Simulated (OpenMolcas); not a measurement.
## C$_{3}$H$_{4}$O: single-point calculation (part 1 of 2)

System: C$_{3}$H$_{4}$O.
Method: CASPT2/ANO-RCC-VDZ, DKH2 (OpenMolcas 26.06).

The geometry comes from this level: PBE0-D4/def2-TZVP.

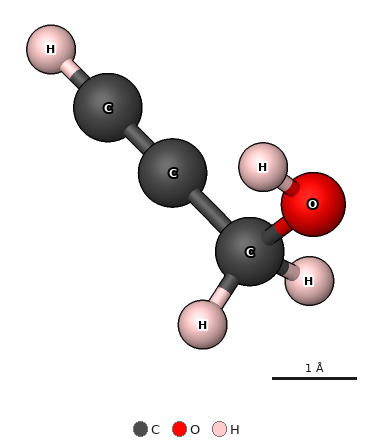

*The input geometry (ball-and-stick view, seen at a tilt).*

Bond lengths as drawn: C–C 1.20 to 1.46 Å, C–H 1.06 to 1.10 Å, C–O 1.41 Å and H–O 0.96 Å.

Input file
```
&GATEWAY
Coord
8
angstrom
C       -0.636000       1.383820      -1.088110
C       -0.111980       0.626580      -0.318250
C        0.516910      -0.328850       0.585990
O       -0.281560      -1.461500       0.847500
H       -1.103180       2.063540      -1.761060
H        1.495600      -0.613620       0.175390
H        0.700350       0.146860       1.552640
H       -0.580130      -1.816820       0.005890
Basis
ANO-RCC-VDZ
Group
NoSym
&SEWARD
&RASSCF
FileOrb
$CurrDir/step2.RasOrb
Spin
1
Nactel
8 0 0
Inactive
11
Ras2
7
OrbListing
NoCore
OrbAppear
Compact
&CASPT2
Imaginary
0.2
Convergence
0.0001
```

Run on 1 thread of Arm Neoverse V1, 24 GiB of memory available, shared host.

Launched with:
```bash
export MOLCAS_MEM=1860
pymolcas step5.inp > step5.log
```

Output
```
--- Start Module: gateway ---

                                              &GATEWAY

                       available to each process: 1.9 GB of memory, 1 thread

++    Symmetry information:
      ---------------------

                    Character Table for C1

                             E
                    a        1  x, y, xy, Rz, z, xz, Ry, yz, Rx, I
--

++    Basis set information:
      ----------------------

      Basis set label: C.ANO-RCC...3S2P.

      Electronic valence basis set:
      ------------------
      Associated Effective Charge   6.000000 au
      Associated Actual Charge      6.000000 au
      Nuclear Model: Point charge

      Shell  nPrim  nBasis  Cartesian Spherical Contaminant
         s      14       3        X
         p       9       2        X

      Basis set label: O.ANO-RCC...3S2P.

      Electronic valence basis set:
      ------------------
      Associated Effective Charge   8.000000 au
      Associated Actual Charge      8.000000 au
      Nuclear Model: Point charge

      Shell  nPrim  nBasis  Cartesian Spherical Contaminant
         s      14       3        X
         p       9       2        X

      Basis set label: H.ANO-RCC...2S.

      Electronic valence basis set:
      ------------------
      Associated Effective Charge   1.000000 au
      Associated Actual Charge      1.000000 au
      Nuclear Model: Point charge

      Shell  nPrim  nBasis  Cartesian Spherical Contaminant
         s       8       2        X
--

++    Molecular structure info:
      -------------------------

                    ************************************************
                    **** Cartesian Coordinates / bohr, angstrom ****
                    ************************************************

     Center  Label                x              y              z                     x              y              z
        1      C1              -1.201866       2.615041      -2.056230             -0.636000       1.383820      -1.088110
        2      C2              -0.211612       1.184065      -0.601405             -0.111980       0.626580      -0.318250
        3      C3               0.976818      -0.621436       1.107361              0.516910      -0.328850       0.585990
        4      O4              -0.532071      -2.761835       1.601543             -0.281560      -1.461500       0.847500
        5      H5              -2.084708       3.899525      -3.327921             -1.103180       2.063540      -1.761060
        6      H6               2.826274      -1.159574       0.331439              1.495600      -0.613620       0.175390
        7      H7               1.323470       0.277525       2.934064              0.700350       0.146860       1.552640
        8      H8              -1.096287      -3.433292       0.011130             -0.580130      -1.816820       0.005890

                    ***************************************
                    *    InterNuclear Distances / bohr    *
                    ***************************************

               1 C1            2 C2            3 C3            4 O4            5 H5            6 H6
    1 C1       0.000000
    2 C2       2.268218        0.000000
    3 C3       5.022923        2.755373        0.000000
    4 O4       6.537486        4.530540        2.665008        0.000000
    5 H5       2.011594        4.279732        7.034470        8.431134        0.000000
    6 H6       6.014532        3.948619        2.076568        3.931779        7.943749        0.000000
    7 H7       6.061711        3.959524        2.065223        3.802151        7.996688        3.331266
    8 H8       6.392766        4.741079        3.661423        1.816206        8.117663        4.545204

               7 H7            8 H8
    7 H7       0.000000
    8 H8       5.307441        0.000000

                    *******************************************
                    *    InterNuclear Distances / angstrom    *
                    *******************************************

               1 C1            2 C2            3 C3            4 O4            5 H5            6 H6
    1 C1       0.000000
    2 C2       1.200289        0.000000
    3 C3       2.658016        1.458081        0.000000
    4 O4       3.459488        2.397459        1.410262        0.000000
    5 H5       1.064490        2.264737        3.722481        4.461564        0.000000
    6 H6       3.182753        2.089519        1.098872        2.080608        4.203651        0.000000
    7 H7       3.207719        2.095290        1.092869        2.012012        4.231665        1.762830
    8 H8       3.382906        2.508871        1.937542        0.961095        4.295682        2.405218

               7 H7            8 H8
    7 H7       0.000000
    8 H8       2.808577        0.000000

                    **************************************
                    *    Valence Bond Angles / degree    *
                    **************************************
                          Atom centers                 Phi
                      2 C2       1 C1       5 H5       179.30
                      1 C1       2 C2       3 C3       178.12
                      2 C2       3 C3       4 O4       113.40
                      2 C2       3 C3       6 H6       108.80
                      2 C2       3 C3       7 H7       109.62
                      4 O4       3 C3       6 H6       111.43
                      4 O4       3 C3       7 H7       106.30
                      6 H6       3 C3       7 H7       107.09
                      3 C3       4 O4       8 H8       108.09

           ***************************************************************
           *              Valence Dihedral Angles / degree               *
           ***************************************************************
                    Atom centers                       Phi1     Phi2     Theta
           3 C3       2 C2       1 C1       5 H5        178.12   179.30   157.91
           1 C1       2 C2       3 C3       4 O4        178.12   113.40   -52.23
           1 C1       2 C2       3 C3       6 H6        178.12   108.80    72.37
           1 C1       2 C2       3 C3       7 H7        178.12   109.62  -170.84
           2 C2       3 C3       4 O4       8 H8        113.40   108.09    50.23
           6 H6       3 C3       4 O4       8 H8        111.43   108.09   -72.93
           7 H7       3 C3       4 O4       8 H8        106.30   108.09   170.74
--

            Nuclear Potential Energy            102.52472055 au

--- Stop Module: gateway /rc=_RC_ALL_IS_WELL_ ---

--- Start Module: seward ---

                                              &SEWARD

                       available to each process: 1.9 GB of memory, 1 thread

               SEWARD will generate:
                  Multipole Moment integrals up to order  2
                  Kinetic Energy integrals
                  Nuclear Attraction integrals (point charge)
                  One-Electron Hamiltonian integrals
                  Velocity integrals
                  Relativistic Douglas-Kroll-Hess integrals:
                    - Parametrization         : EXP
                    - DKH order of Hamiltonian: 2
                    - DKH order of Properties : 0
                         - multipole moment operators
                         - electric potential operators
                         - contact operators
                  Orbital angular momentum around ( -0.2280  -0.1153   0.1243 )
                  Velocity quadrupole around ( -0.2280  -0.1153   0.1243 )
                  Atomic mean-field integrals
                  Two-Electron Repulsion integrals

                   Integrals are discarded if absolute value <: 1.00E-14
                   Integral cutoff threshold is set to       <: 1.00E-16

            Nuclear Potential Energy            102.52472055 au

      Basis set specifications :
      Symmetry species         a
      Basis functions           44

--- Stop Module: seward /rc=_RC_ALL_IS_WELL_ ---
--- Module seward spent 1 second ---

--- Start Module: rasscf ---

                                              &RASSCF

                       available to each process: 1.9 GB of memory, 1 thread

      Header of the ONEINT file:
      --------------------------

      OrdInt status: non-squared

      Cartesian coordinates in angstrom:
      -----------------------------------------------------
      No.  Label        X            Y            Z
      -----------------------------------------------------
       1   C1        -0.63600000   1.38382000  -1.08811000
       2   C2        -0.11198000   0.62658000  -0.31825000
       3   C3         0.51691000  -0.32885000   0.58599000
       4   O4        -0.28156000  -1.46150000   0.84750000
       5   H5        -1.10318000   2.06354000  -1.76106000
       6   H6         1.49560000  -0.61362000   0.17539000
       7   H7         0.70035000   0.14686000   1.55264000
       8   H8        -0.58013000  -1.81682000   0.00589000
      -----------------------------------------------------
      Nuclear repulsion energy =  102.52472055

++    Wave function specifications:
      -----------------------------

      Number of closed shell electrons          22
      Number of electrons in active shells       8
      Max number of holes in RAS1 space          0
      Max nr of electrons in RAS3 space          0
      Number of inactive orbitals               11
      Number of active orbitals                  7
      Number of secondary orbitals              26
      Spin quantum number                      0.0
      State symmetry                             1
--

++    Orbital specifications:
      -----------------------

      Symmetry species                           1
                                                 a
      Frozen orbitals                            0
      Inactive orbitals                         11
      Active orbitals                            7
      RAS1 orbitals                              0
      RAS2 orbitals                              7
      RAS3 orbitals                              0
      Secondary orbitals                        26
      Deleted orbitals                           0
      Number of basis functions                 44
--

++    CI expansion specifications:
      ----------------------------

      Number of CSFs                           490
      Number of spin combinations              630
      Number of determinants                  1225
      Number of root(s) required                 1
      Root chosen for geometry opt.              1
      CI root used                               1

      highest root included in the CI            1
      max. size of the explicit Hamiltonian    200
--

++    Optimization specifications:
      ----------------------------

      RASSCF algorithm: Conventional
      Maximum number of macro iterations       200
      Maximum number of SX iterations          100
      Threshold for RASSCF energy            1.000E-08
      Threshold for max MO rotation          1.000E-01
      Threshold for max BLB element          1.000E-04
      Level shift parameter                  5.000E-01
      Make Quasi-Newton update
--

      The MO-coefficients are taken from the file:
      step2.RasOrb
      Title: RASSCF average (pseudo-natural) orbitals

      Total molecular charge    0.00

      ************************************************************************************************************************
      *                                            Wave function control section                                             *
      ************************************************************************************************************************

                                         RASSCF iterations: Energy and convergence statistics
                                         ----------------------------------------------------

          iter iter root      energy       change     param      element    value   shift minimum  type update hh:mm:ss
 Nr of preliminary CI iterations:   4
        1   1    4    1  -190.88385188    0.00E+00   8.08E-05    4  18 1  5.02E-06   0.05   0.00    SX    NO    0:00:00
        2   1    4    1  -190.88385188   -6.66E-10   1.19E-05   12  25 1 -1.46E-06   0.05   0.00    SX    NO    0:00:00
        3   1    3    1  -190.88385188   -4.22E-11   5.00E-06   10  28 1  9.64E-07   0.05   0.00    SX    NO    0:00:00
        4   4    4    1  -190.88385211   -2.32E-07*  7.49E-05    4  18 1 -4.11E-06   0.05   0.00    SX    NO    0:00:00
        5   1    3    1  -190.88385211   -4.75E-10  -1.74E-05   12  25 1  9.04E-07   0.05   1.17    QN   YES    0:00:00
      Convergence after  5 iterations
        6   1    3    1  -190.88385211   -2.21E-11  -1.74E-05   12  38 1 -2.73E-07   0.05   1.17    QN   YES    0:00:00

      ************************************************************************************************************************
                                                      Wave function printout:
                       occupation of active orbitals, and spin coupling of open shells (u,d: Spin up or down)
      ************************************************************************************************************************

      Note: transformation to natural orbitals
      has been made, which may change the order of the CSFs.

      printout of CI-coefficients larger than  0.05 for root  1
      energy=    -190.883852
      conf/sym  1111111     Coeff  Weight
             1  2222000   0.96484 0.93092
             6  2220020  -0.12438 0.01547
            14  22udud0   0.11059 0.01223
            15  22uudd0  -0.08102 0.00656
            43  2u2d0ud  -0.06749 0.00455
            71  2202200  -0.12591 0.01585
            97  2ud2u0d   0.06755 0.00456

      Natural orbitals and occupation numbers for root  1
      sym 1:   1.997892   1.982738   1.937731   1.938473   0.062497   0.061679   0.018991

      ************************************************************************************************************************
      *                                                    Final results                                                     *
      ************************************************************************************************************************

++    Final optimization conditions:
      ------------------------------

      Average CI energy                            -190.88385211
      RASSCF energy for state  1                   -190.88385211
      Super-CI energy                                -0.00000000
      RASSCF energy change                            0.00000000
      Max change in MO coefficients               1.035E-05
      Max non-diagonal density matrix element    -1.743E-05
      Maximum BLB matrix element                 -2.730E-07
      (orbital pair  12,  38 in symmetry   1)
      Norm of electronic gradient            1.457E-06
--
```

Time and hardware: the OpenMolcas run behind this (8 atoms in its input) took 3.9 s (wall time) on one thread of Arm Neoverse V1. The machine was shared, so the time is rough.
